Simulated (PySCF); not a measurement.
**Run report: Ge, atomic calculation**

System: Ge, configuration 1s2 2s2 2p6 3s2 3p6 3d10 4s1 4p3, multiplicity 5.
Method: unrestricted LDA, aug-cc-pVTZ-DK, spin-free X2C-1e, Gaussian nucleus (PySCF).

## Input file
```python
from pyscf import gto, scf, dft, mp, cc
import basis_set_exchange as bse
mol = gto.M(atom="Ge 0 0 0", charge=0, spin=4, symmetry="D2h",
            basis=gto.basis.parse(bse.get_basis("aug-cc-pVTZ-DK", elements=["Ge"], fmt="nwchem")),
            nucmod="G")
mf = dft.UKS(mol, xc="LDA,VWN").sfx2c1e()
mf.irrep_nelec = {'Ag': (6, 5), 'B1g': (1, 1), 'B2g': (1, 1), 'B3g': (1, 1), 'B1u': (3, 2), 'B2u': (3, 2), 'B3u': (3, 2)}
mf.kernel()
```

The script is an equivalent of what the driver set up; the driver started from orbitals of its own, so the log can be shorter than this script's would be, and it computed the properties (radii, ⟨L²⟩, response) afterwards. It held the occupations shell by shell, which the script's counts by irreducible representation don't always enforce.

## Log (extracts)
```
damping factor = 0
level_shift factor = 0
DIIS = <class 'pyscf.scf.diis.CDIIS'>
diis_start_cycle = 1
diis_space = 10
diis_damp = 0
SCF conv_tol = 1e-09
SCF conv_tol_grad = None
number electrons alpha = 18  beta = 14
XC functionals = LDA,VWN
    P. A. M. Dirac.,  Math. Proc. Cambridge Philos. Soc. 26, 376 (1930)
    F. Bloch.,  Z. Phys. 57, 545 (1929)
    S. H. Vosko, L. Wilk, and M. Nusair.,  Can. J. Phys. 58, 1200 (1980)
cycle= 1 E= -2095.20323507965  delta_E= -0.00938  |g|= 0.204  |ddm|= 0.562
cycle= 2 E= -2095.2023362494  delta_E= 0.000899  |g|= 0.204  |ddm|= 0.282
cycle= 3 E= -2095.21057991668  delta_E= -0.00824  |g|= 0.00701  |ddm|= 0.157
cycle= 4 E= -2095.21060479121  delta_E= -2.49e-05  |g|= 0.000313  |ddm|= 0.0184
cycle= 5 E= -2095.21060480864  delta_E= -1.74e-08  |g|= 1.93e-06  |ddm|= 0.000244
cycle= 6 E= -2095.21060480864  delta_E= -2.73e-12  |g|= 3.93e-07  |ddm|= 9.26e-06
converged SCF energy = -2095.21060480864  <S^2> = 6.0013645  2S+1 = 5.0005458
```

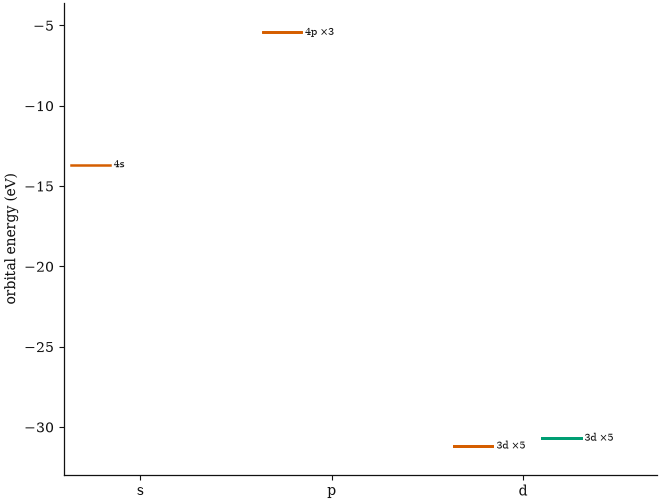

Orbital energies of the mean field, from the top down to −31.2 eV, by angular momentum, α spin at the left of each column and β at the right; ×n counts the orbitals under one label. Empty levels that the record names by l alone aren't drawn. The highest filled orbital is 4p α at −5.42 eV, the lowest empty one s β at −10.5 eV.

## Key numbers

| quantity | value |
| --- | --- |
| outcome | converged |
| total energy | −2095.2106 hartree |
| ⟨S²⟩ | 6.001 |
| SCF iterations | 6 |
| hardware | 1 CPU thread, shared host |
| CPU time | 0.54 s (integrals apart) |

## Remarks

This is not the ground configuration of the species.
